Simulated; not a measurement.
**AlNO$_{2}$: density, localisation and related maps**

Input file:

```
crystal:
  periodic: [false, false, false]
  atoms:
    - {symbol: Al, position_ang: [-0.030823, 0.106873, -2.041782]}
    - {symbol: "N", position_ang: [0.322788, -1.865070, 0.228498]}
    - {symbol: O, position_ang: [-0.266769, -2.814405, 0.598446]}
    - {symbol: O, position_ang: [-0.277514, -1.263522, -0.935675]}
basis:
  gaussian: {orbitals: def2-TZVPD}
hamiltonian: {xc: pbe0}
output: {forces: true, orbitals: {seedname: orbitals}}
```

Launched as:

```sh
dft run input.yaml --threads 1 --pin off --max-ram 2610MiB --events-out events.jsonl --progress --plain --runs-dir runs
```

Geometry: PBE-D3(BJ)/def2-SVP.

All numbers below come from an electronic-structure code, isolated molecule in a Gaussian basis; Kohn-Sham density functional theory, functional PBE0.

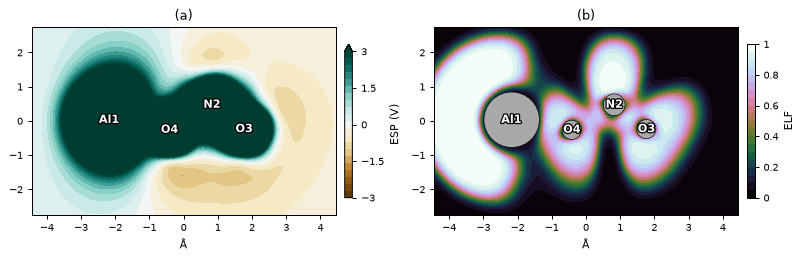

Figure 1. (a) electrostatic potential; (b) ELF on the molecular plane. Grey discs cover the atomic cores in the ELF map.

### What do the fields say about this system?

Atoms in the plane: Al, N and O.
N–O (1.18 Å): the ELF peaks at about 0.85 between the atoms (a multiple bond).
Al–O (1.78 Å): the ELF peaks at about 0.85 in the valence shell of O, 0.6 Å from its nucleus, and is about 0.45 at the midpoint.
The ELF also peaks beside O4, O3 and N2, away from the bonds: lone-pair regions.
In this plane, outside the dense part of the molecule, the potential is most negative (−1.3 V) near O4.

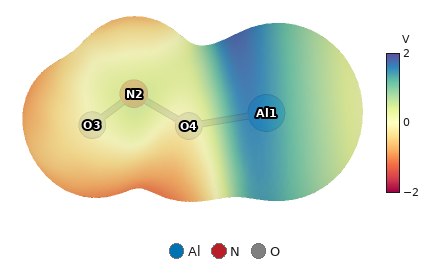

Figure 2. The molecular electrostatic potential painted on the density surface at 0.002 e/bohr³, seen across its widest extent; red is negative and blue positive.

### Describe the electrostatic potential map.

The most negative region (about −1.1 V) lies over O4, the most positive (about +1.8 V) over Al1. O4 is a likely acceptor of a hydrogen bond.

### How polar is the molecule by this calculation?

Its dipole moment is 2.12 D.

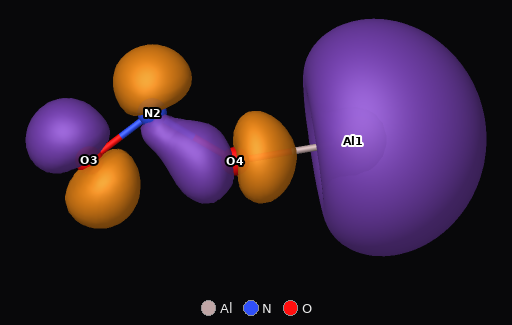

Figure 3. One frontier orbital at ±0.1 Å⁻³ᐟ² (orange and purple are the two phases), seen across its widest extent.

### Which orbital is it: HOMO or LUMO?

The HOMO, at −7.10 eV. By Hirshfeld shares it lies mainly on Al1 (about 75 %), O3 (about 10 %) and O4 (about 10 %); it is symmetric in the molecular plane (an in-plane orbital: σ, lone-pair or in-plane π type).

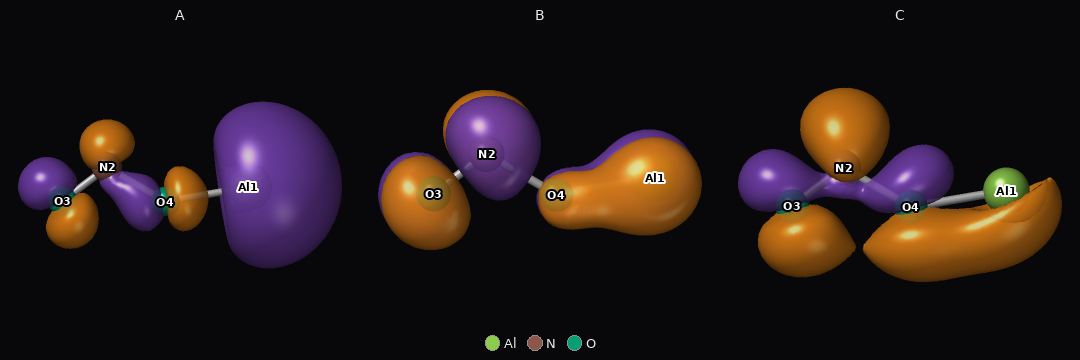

Figure 4. Three frontier orbitals at ±0.1 Å⁻³ᐟ² (orange and purple are the two phases), in no order.

### Order the three orbitals by energy and name them.

C is the HOMO−1 (−8.10 eV). Its weight (Hirshfeld) is mainly on O4 (about 30 %), N2 (about 30 %), O3 (about 25 %) and Al1 (about 15 %); it is symmetric in the molecular plane (an in-plane orbital: σ, lone-pair or in-plane π type). A is the HOMO (−7.10 eV). Its weight (Hirshfeld) is mainly on Al1 (about 75 %), O3 (about 10 %) and O4 (about 10 %); it is symmetric in the molecular plane (an in-plane orbital: σ, lone-pair or in-plane π type). B is the LUMO (−2.35 eV). It lies mainly on N2 (about 40 %), O3 (about 30 %), Al1 (about 20 %) and O4 (about 5 %); it changes sign across the molecular plane (π type); π-antibonding (a node) across N2–O3.

### What is the HOMO–LUMO gap?

4.75 eV between the orbital energies.

Cost: the run behind this (4 atoms in its input) took 8.7 s on one thread of AMD EPYC (Zen 3). The host was shared with other jobs. The program was a development build.
